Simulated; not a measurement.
## Geometry relaxation, with input and output: SiH₃ClO₂F (part 1 of 2)

- system: SiH₃ClO₂F, multiplicity 2
- method: UKS PBE-D4/cc-pVDZ

The input holds or restrains some coordinates. It belongs to a series of runs on one base structure; here: pulled along the bonds that form and break, towards end A. Figures and captions count atoms from 1; the log counts them from 0 in places.

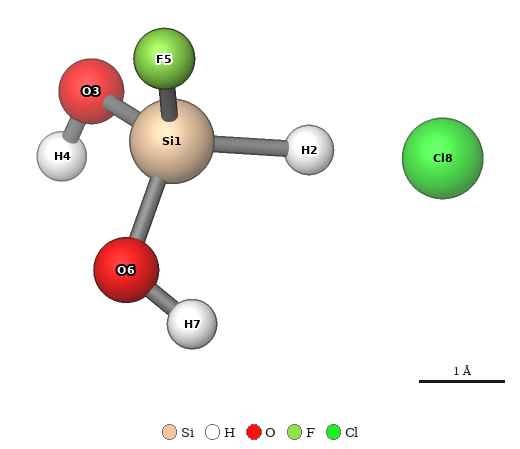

**Figure 1.** The starting structure (ball-and-stick view, seen at a tilt; atoms are numbered from 1 in the order of the input).

**The input**
```yaml
crystal:
  periodic: [false, false, false]
  atoms:
    - { symbol: Si, position_ang: [0.0, 0.0, 0.0] }
    - { symbol: H, position_ang: [0.0, 0.0, 1.71] }
    - { symbol: O, position_ang: [1.5842, 0.0, -0.5594] }
    - { symbol: H, position_ang: [1.9006, -0.9521, -0.6761] }
    - { symbol: F, position_ang: [-0.7489, 1.2974, -0.5295] }
    - { symbol: O, position_ang: [-0.7913, -1.3709, -0.5594] }
    - { symbol: H, position_ang: [-1.2459, -1.8365, 0.2129] }
    - { symbol: Cl, position_ang: [0.0, 0.0, 3.38] }
magnetization:
  spin_polarized: true
  initial_magnetization: 1
basis:
  gaussian: { orbitals: cc-pVDZ }
hamiltonian:
  xc: pbe
  dispersion: d4
relax:
  f_tol: 0.15
  max_steps: 25
  restrain:
    - { distance: [1, 7], at: 2.57, k: 30.0 }
    - { distance: [0, 1], at: 1.46, k: 30.0 }
```

Run on 4 threads of Intel Xeon (Granite Rapids), 32 GiB of memory available, shared host.

Run as:
```bash
dft run input.yaml --threads 4 --pin off --max-ram 5120MiB --backend cpu --events-out ev --progress --plain --runs-dir out
```

**Log**
```
The last accepted step is kept in [file] (removed where the run ends without a failure and the disk answers)
Engine: dft, x86_64-unknown-linux-gnu
Functional definition: PBE
  parameter kappa = 0.804
  parameter beta = 0.06672455060314922
  exchange = pbe_x(kappa = kappa, mu = beta*pi^2/3)
  correlation = pbe_c(beta = beta)
1082 factors; their error is unknown
mean field evaluation 1: about -27237.0548 eV, gradient 5.3e1 eV
mean field evaluation 2: about -27181.9715 eV, gradient 1.2e2 eV
mean field evaluation 4: about -27246.2281 eV, gradient 9.9e0 eV
mean field evaluation 8: about -27246.6136 eV, gradient 1.6e-1 eV
mean field evaluation 16: about -27246.5555 eV, gradient 1.9e-4 eV
mean field -27246.55546418 eV, -1001.2924449301 hartree, gradient 1.6e-5 eV, S^2 0.751890; 2 other end points of the search recorded, 0 dependent functions left out
the calculation of the forces begins
reference -27246.55549625 eV, -1001.2924461087 hartree; 30, 29 occupied and 63, 64 virtual orbitals, 1082 factors
relax step   1: F+E_penalty+E_count = -27246.71241736 eV  Δ(F+E_penalty+E_count) = +0.000e0 eV  max|allowed force component| = 1.738e0 eV/Å  E_restraint = 13.08750000 eV  max|allowed force component, restraints' pulls added| = 3.420e1 eV/Å  Δτ_max = 0.0000 Å  (59 SCF iters, accepted)
  distance H 1 - Cl 7 = 1.6700 Å
  distance Si 0 - H 1 = 1.7100 Å
these checks for a lower state are left out or cut short: starts, cluster_reference, orbital_swaps, neighbouring_geometries, increment
1082 factors; their error is unknown
mean field evaluation 32: about -27246.4074 eV, gradient 2.2e-5 eV
mean field -27246.40737548 eV, -1001.2870027706 hartree, gradient 1.4e-5 eV, S^2 0.751462; 0 other end points of the search recorded, 0 dependent functions left out
[... from here on the field's lines of each further geometry are left out, up to the last ...]
relax step   2: F+E_penalty+E_count = -27246.55368361 eV  Δ(F+E_penalty+E_count) = +1.587e-1 eV  max|allowed force component| = 1.156e0 eV/Å  E_restraint = 4.01264105 eV  max|allowed force component, restraints' pulls added| = 1.595e1 eV/Å  Δτ_max = 0.1951 Å  (41 SCF iters, accepted)
relax step   3: F+E_penalty+E_count = -27246.32722888 eV  Δ(F+E_penalty+E_count) = +2.265e-1 eV  max|allowed force component| = 2.313e0 eV/Å  E_restraint = 0.57515121 eV  max|allowed force component, restraints' pulls added| = 5.374e0 eV/Å  Δτ_max = 0.1949 Å  (45 SCF iters, accepted)
relax step   4: F+E_penalty+E_count = -27246.35349486 eV  Δ(F+E_penalty+E_count) = -2.627e-2 eV  max|allowed force component| = 1.116e0 eV/Å  E_restraint = 0.00834214 eV  max|allowed force component, restraints' pulls added| = 2.807e-1 eV/Å  Δτ_max = 0.1962 Å  (62 SCF iters, accepted)
relax step   5: F+E_penalty+E_count = -27246.36526010 eV  Δ(F+E_penalty+E_count) = -1.177e-2 eV  max|allowed force component| = 1.328e0 eV/Å  E_restraint = 0.00746874 eV  max|allowed force component, restraints' pulls added| = 7.434e-1 eV/Å  Δτ_max = 0.1527 Å  (62 SCF iters, accepted)
relax step   6: F+E_penalty+E_count = -27246.40125030 eV  Δ(F+E_penalty+E_count) = -3.599e-2 eV  max|allowed force component| = 9.482e-1 eV/Å  E_restraint = 0.00592197 eV  max|allowed force component, restraints' pulls added| = 2.484e-1 eV/Å  Δτ_max = 0.1999 Å  (53 SCF iters, accepted)
relax step   7: F+E_penalty+E_count = -27246.41321261 eV  Δ(F+E_penalty+E_count) = -1.196e-2 eV  max|allowed force component| = 9.577e-1 eV/Å  E_restraint = 0.00572303 eV  max|allowed force component, restraints' pulls added| = 2.480e-1 eV/Å  Δτ_max = 0.0865 Å  (68 SCF iters, accepted)
relax step   8: F+E_penalty+E_count = -27246.42076112 eV  Δ(F+E_penalty+E_count) = -7.549e-3 eV  max|allowed force component| = 8.605e-1 eV/Å  E_restraint = 0.01053151 eV  max|allowed force component, restraints' pulls added| = 6.990e-1 eV/Å  Δτ_max = 0.1383 Å  (52 SCF iters, accepted)
relax step   9: F+E_penalty+E_count = -27246.42989393 eV  Δ(F+E_penalty+E_count) = -9.133e-3 eV  max|allowed force component| = 8.702e-1 eV/Å  E_restraint = 0.00851940 eV  max|allowed force component, restraints' pulls added| = 4.998e-1 eV/Å  Δτ_max = 0.0455 Å  (49 SCF iters, accepted)
relax step  10: F+E_penalty+E_count = -27246.45262761 eV  Δ(F+E_penalty+E_count) = -2.273e-2 eV  max|allowed force component| = 8.319e-1 eV/Å  E_restraint = 0.01137385 eV  max|allowed force component, restraints' pulls added| = 6.469e-1 eV/Å  Δτ_max = 0.1956 Å  (52 SCF iters, accepted)
relax step  11: F+E_penalty+E_count = -27246.48124414 eV  Δ(F+E_penalty+E_count) = -2.862e-2 eV  max|allowed force component| = 8.675e-1 eV/Å  E_restraint = 0.00899390 eV  max|allowed force component, restraints' pulls added| = 4.276e-1 eV/Å  Δτ_max = 0.1904 Å  (50 SCF iters, accepted)
relax step  12: F+E_penalty+E_count = -27246.51467355 eV  Δ(F+E_penalty+E_count) = -3.343e-2 eV  max|allowed force component| = 8.900e-1 eV/Å  E_restraint = 0.00874182 eV  max|allowed force component, restraints' pulls added| = 4.878e-1 eV/Å  Δτ_max = 0.1939 Å  (50 SCF iters, accepted)
relax step  13: F+E_penalty+E_count = -27246.55156702 eV  Δ(F+E_penalty+E_count) = -3.689e-2 eV  max|allowed force component| = 1.059e0 eV/Å  E_restraint = 0.02644113 eV  max|allowed force component, restraints' pulls added| = 6.463e-1 eV/Å  Δτ_max = 0.1947 Å  (48 SCF iters, accepted)
relax step  14: F+E_penalty+E_count = -27246.54253411 eV  Δ(F+E_penalty+E_count) = +9.033e-3 eV  max|allowed force component| = 8.244e-1 eV/Å  E_restraint = 0.04171888 eV  max|allowed force component, restraints' pulls added| = 9.941e-1 eV/Å  Δτ_max = 0.1961 Å  (49 SCF iters, rejected (line search))
relax step  15: F+E_penalty+E_count = -27246.55832238 eV  Δ(F+E_penalty+E_count) = -6.755e-3 eV  max|allowed force component| = 8.963e-1 eV/Å  E_restraint = 0.01126706 eV  max|allowed force component, restraints' pulls added| = 2.630e-1 eV/Å  Δτ_max = 0.0616 Å  (47 SCF iters, accepted)
relax step  16: F+E_penalty+E_count = -27246.56708864 eV  Δ(F+E_penalty+E_count) = -8.766e-3 eV  max|allowed force component| = 8.993e-1 eV/Å  E_restraint = 0.01000708 eV  max|allowed force component, restraints' pulls added| = 1.526e-1 eV/Å  Δτ_max = 0.0961 Å  (44 SCF iters, accepted)
relax step  17: F+E_penalty+E_count = -27246.56978499 eV  Δ(F+E_penalty+E_count) = -2.696e-3 eV  max|allowed force component| = 9.033e-1 eV/Å  E_restraint = 0.01054986 eV  max|allowed force component, restraints' pulls added| = 6.533e-2 eV/Å  Δτ_max = 0.0428 Å  (47 SCF iters, accepted)
relax step  18: F+E_penalty+E_count = -27246.57031919 eV  Δ(F+E_penalty+E_count) = -5.342e-4 eV  max|allowed force component| = 8.815e-1 eV/Å  E_restraint = 0.01030082 eV  max|allowed force component, restraints' pulls added| = 2.175e-1 eV/Å  Δτ_max = 0.1050 Å  (47 SCF iters, accepted)
the calculation of the forces begins
reference -27246.41386049 eV, -1001.2872410906 hartree; 30, 29 occupied and 63, 64 virtual orbitals, 1082 factors
relax step  19: F+E_penalty+E_count = -27246.57311453 eV  Δ(F+E_penalty+E_count) = -2.795e-3 eV  max|allowed force component| = 9.152e-1 eV/Å  E_restraint = 0.01095718 eV  max|allowed force component, restraints' pulls added| = 5.400e-2 eV/Å  Δτ_max = 0.0194 Å  (46 SCF iters, accepted)
  distance H 1 - Cl 7 = 2.5590 Å
  distance Si 0 - H 1 = 1.4847 Å
1082 factors; their error is unknown
mean field evaluation 256: about -27246.4138 eV, gradient 1.0e-2 eV
mean field evaluation 288: about -27245.5117 eV, gradient 7.1e0 eV
```

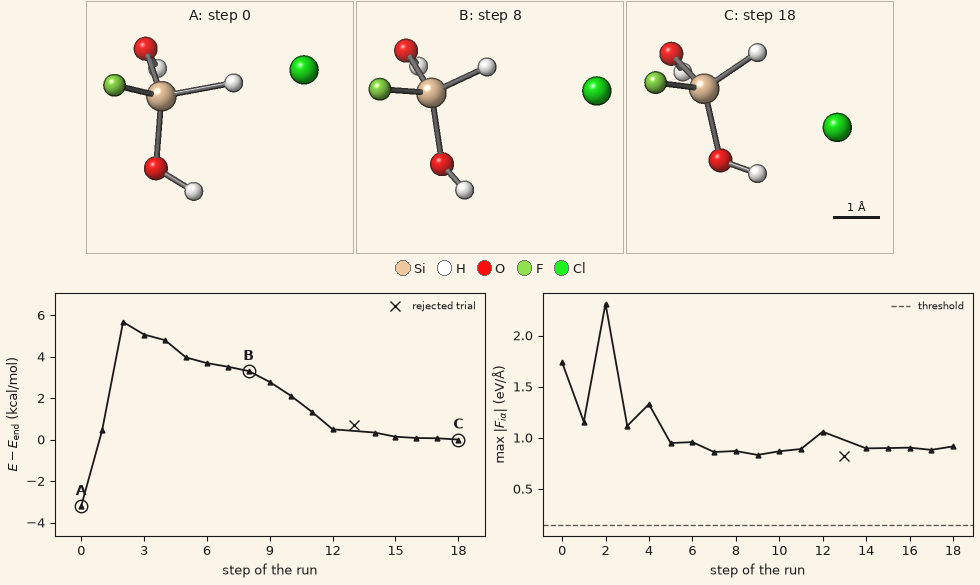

**Figure 2.** Frames of the restrained relaxation (ball-and-stick view, seen at a tilt) above the curves, on which the letters mark them (the first geometry is step 0 here and step 1 in the log).

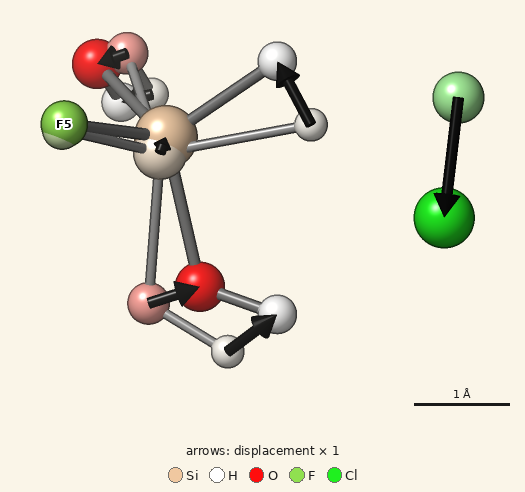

**Figure 3.** Start (faint) and end (solid) with the displacements as black arrows, at true length (ball-and-stick view, seen at a tilt). The two geometries are laid on each other by the best rigid fit. The energy rises by 3.21 kcal/mol in 18 geometry steps. Largest force component: 1.7 eV/Å at the start, 0.92 eV/Å at the end. The line search rejected the trial step at point 13 (counted from 0) and went back. The atom that moves furthest after the best rigid fit is Cl8 (1.28 Å). Largest moves by element: Cl 1.28 Å, H 0.78 Å, O 0.57 Å, Si 0.19 Å, F 0.06 Å. Among the contacts that change: Si1–H2 1.710 → 1.485 Å, Si1–F5 1.589 → 1.646 Å, O3–H4 1.010 → 0.979 Å, O6–H7 1.010 → 0.986 Å. Among the angles that change: H2–Si1–F5 109.5° → 104.3°, H2–Si1–O6 109.5° → 114.1°, F5–Si1–O6 109.5° → 113.6°. (Atoms are counted from 1 in the order of the input.)

```
mean field -27246.41382872 eV, -1001.2872399228 hartree, gradient 1.1e-5 eV, S^2 0.751453; 9 other end points of the search recorded, 0 dependent functions left out
the calculation of the forces begins
reference -27246.41386049 eV, -1001.2872410906 hartree; 30, 29 occupied and 63, 64 virtual orbitals, 1082 factors
Total energy: -27246.57314631 eV, -1001.2930947362 hartree
Atom 0 at     0.144327     0.031545     0.038782 Å, force    -0.229997    -0.233276    -0.719459 eV/Å
Atom 1 at     0.565271     0.526483     1.373730 Å, force     0.051266     0.092579     0.915244 eV/Å
Atom 2 at     1.494611    -0.041048    -0.964660 Å, force    -0.014081    -0.035130     0.010469 eV/Å
Atom 3 at     1.857428    -0.947601    -1.040449 Å, force    -0.028007     0.046052     0.012236 eV/Å
Atom 4 at    -0.798549     1.239546    -0.563400 Å, force     0.017998    -0.031053     0.010067 eV/Å
Atom 5 at    -0.612129    -1.453031     0.070790 Å, force     0.020476    -0.001848     0.015325 eV/Å
Atom 6 at    -1.027497    -1.599064     0.953282 Å, force    -0.000199     0.004326    -0.030435 eV/Å
Atom 7 at    -0.924762    -0.618931     3.110424 Å, force     0.182544     0.158350    -0.213448 eV/Å
Dipole moment:     0.312584    -0.329220    -0.021700 e Å
```

**Trajectory as extended XYZ (Å, eV, eV/Å), 19 frames, from step=1 to step=19**
```
8
Properties=species:S:1:pos:R:3:forces:R:3 step=1 energy=-27246.71242
Si    0.0000    0.0000    0.0000    1.0833  -1.6809   0.7756
H     0.0000    0.0000    1.7100   -0.0550   0.1008   0.2999
O     1.5842    0.0000   -0.5594    0.3035  -1.0673  -0.1535
H     1.9006   -0.9521   -0.6761   -0.3708   1.2582   0.1544
F    -0.7489    1.2974   -0.5295   -0.7559   1.7381  -0.5275
O    -0.7913   -1.3709   -0.5594   -0.6519  -0.8092   1.2869
H    -1.2459   -1.8365    0.2129    0.4634   0.5012  -1.0971
Cl    0.0000    0.0000    3.3800   -0.0168  -0.0410  -0.7387
8
Properties=species:S:1:pos:R:3:forces:R:3 step=2 energy=-27246.55368
Si    0.0045   -0.0074    0.0027    0.6858  -1.1561  -0.3224
H    -0.0008    0.0015    1.5150   -0.0723   0.1174   1.0613
O     1.5861   -0.0056   -0.5607    0.0993  -0.5949  -0.1057
H     1.8988   -0.9439   -0.6752   -0.1701   0.7456   0.0537
F    -0.7501    1.3061   -0.5300   -0.4109   1.1176  -0.3131
O    -0.7945   -1.3772   -0.5508   -0.2987  -0.4219   0.7753
H    -1.2450   -1.8349    0.2072    0.1832   0.2172  -0.6125
Cl   -0.0003   -0.0007    3.5704   -0.0163  -0.0248  -0.5367
```

Run time: the PBE-D4/cc-pVDZ relaxation behind this (8 atoms in its input) took 20 s (wall time) on 4 threads of Intel Xeon 6975P-C (Granite Rapids). The machine was shared, and the program was a development build.
